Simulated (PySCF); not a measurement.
## C₃H₇NSi: one change and its effect

System: C₃H₇NSi.
Method of run 1: TDDFT PBE0/def2-TZVP, vertical, gas phase, core orbitals frozen in the response (PySCF 2.14.0).

The geometry comes from this level: PBE0-D3(BJ)/def2-SVP. Text and figures count atoms from 1; the logs count them from 0 in places.

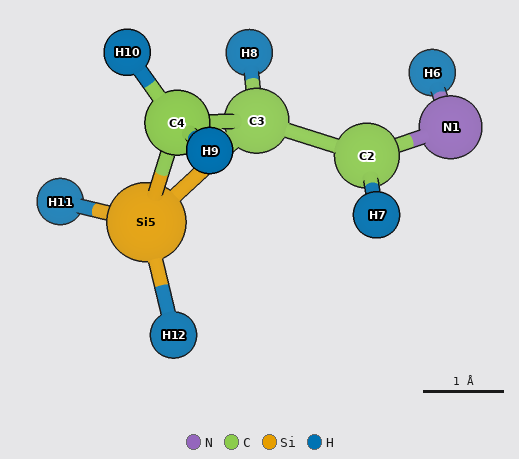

Figure 1. The structure as given in the input (ball-and-stick view, seen at a tilt; atoms are numbered from 1 in the order of the input). Bond lengths as drawn: C–C 1.48 to 1.54 Å, C–H 1.09 to 1.11 Å, C–N 1.27 Å, C–Si 1.85 to 1.89 Å, H–N 1.03 Å and H–Si 1.48 Å.

Input file, run 1:
```
{"job": {"kind": "uv", "xc": "PBE0", "basis": "def2-TZVP"}, "charge": 0, "multiplicity": 1}
N      2.441509    -0.857216     0.145010
C      1.289263    -0.447200     0.486727
C      0.238045     0.147733    -0.361872
C     -0.769162     1.126943     0.274566
Si    -1.542358    -0.473693    -0.237550
H      2.582813    -0.711328    -0.861792
H      1.018874    -0.553444     1.554964
H      0.572321     0.406962    -1.374963
H     -0.627326     1.319770     1.344526
H     -0.975413     2.040173    -0.292653
H     -2.334913    -0.546507    -1.488330
H     -1.853234    -1.485146     0.800408
```

The first line tells a small driver script what to run in PySCF; the rest is the geometry in Å.

Launched with:
```bash
OMP_NUM_THREADS=1 python <driver script> task.json out
```

Hardware: 1 CPU thread, shared host.

Output (run 1):
```
coarse grid: 10288 points
cycle   1  E = -462.4071947776  dE =  5.055e-01  |g| = 4.754e-01  |ddm| = 2.580e+00
cycle   2  E = -462.3317975420  dE =  7.540e-02  |g| = 7.368e-01  |ddm| = 1.830e+00
cycle   3  E = -462.4649140890  dE = -1.331e-01  |g| = 8.442e-02  |ddm| = 1.256e+00
cycle   4  E = -462.4657935573  dE = -8.795e-04  |g| = 5.665e-02  |ddm| = 8.440e-02
cycle   5  E = -462.4665604971  dE = -7.669e-04  |g| = 9.508e-03  |ddm| = 5.191e-02
cycle   6  E = -462.4665846105  dE = -2.411e-05  |g| = 2.703e-03  |ddm| = 1.093e-02
cycle   7  E = -462.4665862579  dE = -1.647e-06  |g| = 5.109e-04  |ddm| = 3.225e-03
final grid: 94152 points
cycle   8  E = -462.4558755907  dE = -3.755e-05  |g| = 7.086e-03  |ddm| = 4.283e-02
cycle   9  E = -462.4558655108  dE =  1.008e-05  |g| = 9.193e-03  |ddm| = 1.674e-02
cycle  10  E = -462.4558878082  dE = -2.230e-05  |g| = 7.193e-04  |ddm| = 9.836e-03
cycle  11  E = -462.4558879432  dE = -1.351e-07  |g| = 2.617e-04  |ddm| = 8.130e-04
cycle  12  E = -462.4558879578  dE = -1.457e-08  |g| = 8.986e-05  |ddm| = 3.169e-04
cycle  13  E = -462.4558879594  dE = -1.575e-09  |g| = 3.723e-05  |ddm| = 1.122e-04
cycle  14  E = -462.4558879597  dE = -3.212e-10  |g| = 8.604e-06  |ddm| = 3.016e-05
converged SCF energy = -462.4558879597

Static polarisability (au): isotropic 71.151, principal 60.399 61.699 91.356

Singlet excitations
state   eV       nm        f      main configurations
  1   5.2458    236.3   0.02786   H->L 0.48, H-1->L 0.25, H->L+1 0.13
  2   5.9423    208.6   0.25395   H->L 0.45, H-1->L 0.35, H->L+1 0.11
  3   6.0990    203.3   0.01984   H->L+1 0.70, H-1->L 0.26
  4   6.3824    194.3   0.03392   H->L+2 0.91
  5   6.5690    188.7   0.00835   H-1->L+1 0.68, H-2->L 0.10, H-1->L 0.10
  6   6.7601    183.4   0.00583   H->L+3 0.90
  7   7.1122    174.3   0.07456   H-2->L 0.77
  8   7.3146    169.5   0.00417   H-1->L+2 0.81
  9   7.3258    169.2   0.02121   H->L+4 0.72, H-1->L+2 0.12
 10   7.5208    164.9   0.01317   H-1->L+3 0.51, H-2->L+1 0.29

Triplet excitations (Tamm-Dancoff, eV): 4.2462 4.6576 4.9023 6.0299
```

For run 2 the input was changed thus:
```diff
-"basis": "def2-TZVP"
+"basis": "def2-TZVPD"
```

How does run 2 compare with run 1?

The total energy of run 2 is 0.8 kcal/mol lower, which measures the change of settings and not a stability. The LUMO goes from −0.43 to −0.55 eV. The dipole moment goes from 3.22 to 3.26 D. The lowest excitation goes from 5.25 to 5.19 eV. The strongest computed line goes from 5.94 to 5.80 eV (the strongest in each run, whichever transition that is). The number of SCF iterations is the same. The basis functions go from 203 to 254.

Output (run 2):
```
coarse grid: 10288 points
cycle   1  E = -462.4087422658  dE =  5.048e-01  |g| = 4.741e-01  |ddm| = 3.859e+00
cycle   2  E = -462.3313686390  dE =  7.737e-02  |g| = 7.406e-01  |ddm| = 2.593e+00
cycle   3  E = -462.4662129016  dE = -1.348e-01  |g| = 8.455e-02  |ddm| = 1.631e+00
cycle   4  E = -462.4670753366  dE = -8.624e-04  |g| = 5.710e-02  |ddm| = 1.116e-01
cycle   5  E = -462.4678575898  dE = -7.823e-04  |g| = 9.209e-03  |ddm| = 6.798e-02
cycle   6  E = -462.4678803600  dE = -2.277e-05  |g| = 2.632e-03  |ddm| = 1.641e-02
cycle   7  E = -462.4678819398  dE = -1.580e-06  |g| = 5.048e-04  |ddm| = 4.859e-03
final grid: 94152 points
cycle   8  E = -462.4571751074  dE = -4.031e-05  |g| = 7.101e-03  |ddm| = 2.068e-01
cycle   9  E = -462.4571647648  dE =  1.034e-05  |g| = 9.258e-03  |ddm| = 2.352e-02
cycle  10  E = -462.4571873942  dE = -2.263e-05  |g| = 7.064e-04  |ddm| = 1.372e-02
cycle  11  E = -462.4571875254  dE = -1.311e-07  |g| = 2.577e-04  |ddm| = 1.267e-03
cycle  12  E = -462.4571875399  dE = -1.459e-08  |g| = 7.686e-05  |ddm| = 4.629e-04
cycle  13  E = -462.4571875410  dE = -1.107e-09  |g| = 3.869e-05  |ddm| = 1.478e-04
cycle  14  E = -462.4571875414  dE = -3.373e-10  |g| = 9.143e-06  |ddm| = 4.635e-05
converged SCF energy = -462.4571875414

Static polarisability (au): isotropic 75.118, principal 63.413 65.957 95.983

Singlet excitations
state   eV       nm        f      main configurations
  1   5.1861    239.1   0.03188   H->L 0.48, H-1->L 0.22, H->L+1 0.14
  2   5.8028    213.7   0.20680   H->L 0.45, H->L+1 0.23, H-1->L 0.21
  3   5.9312    209.0   0.02168   H->L+1 0.54, H-1->L 0.28, H->L+2 0.12
  4   6.0783    204.0   0.04592   H->L+2 0.76, H-1->L 0.12
  5   6.3597    195.0   0.00649   H->L+3 0.81, H->L+4 0.12
  6   6.4132    193.3   0.01833   H-1->L+1 0.60, H-1->L 0.11, H->L+4 0.10
  7   6.6127    187.5   0.01812   H->L+4 0.69, H-1->L+1 0.11, H->L+3 0.10
  8   6.8763    180.3   0.00857   H->L+5 0.51, H-1->L+2 0.26, H-2->L 0.16
  9   6.9379    178.7   0.00747   H-1->L+2 0.64, H->L+5 0.17, H-2->L 0.10
 10   7.0413    176.1   0.04421   H-2->L 0.48, H->L+5 0.23, H-1->L+4 0.09

Triplet excitations (Tamm-Dancoff, eV): 4.2228 4.6399 4.8534 5.8263
```

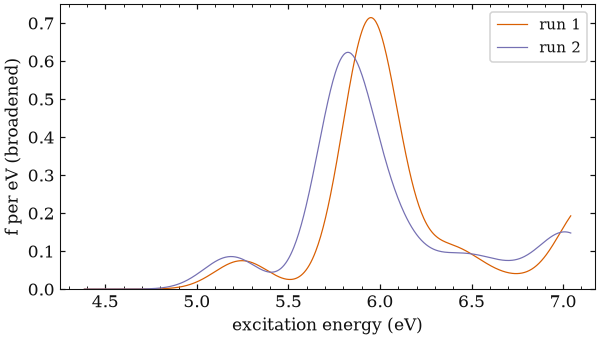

Figure 2. Absorption of the two runs from their computed states, each broadened by a Gaussian of 0.35 eV full width; the range ends where the shorter list of states ends.

The two runs side by side:

```tsv
quantity	run 1	run 2
outcome	converged	converged
total energy (hartree)	−462.455888	−462.457188
HOMO (eV)	−6.93	−6.95
LUMO (eV)	−0.43	−0.55
dipole moment (D)	3.22	3.26
lowest excitation (eV)	5.25	5.19
SCF iterations	14	14
strongest computed line (eV)	5.94	5.80
basis functions	203	254
wall time (shared host)	37 s	54 s
```

Hardware used for the timed runs behind this: one thread of Arm Neoverse N1. The machines were shared with other jobs.
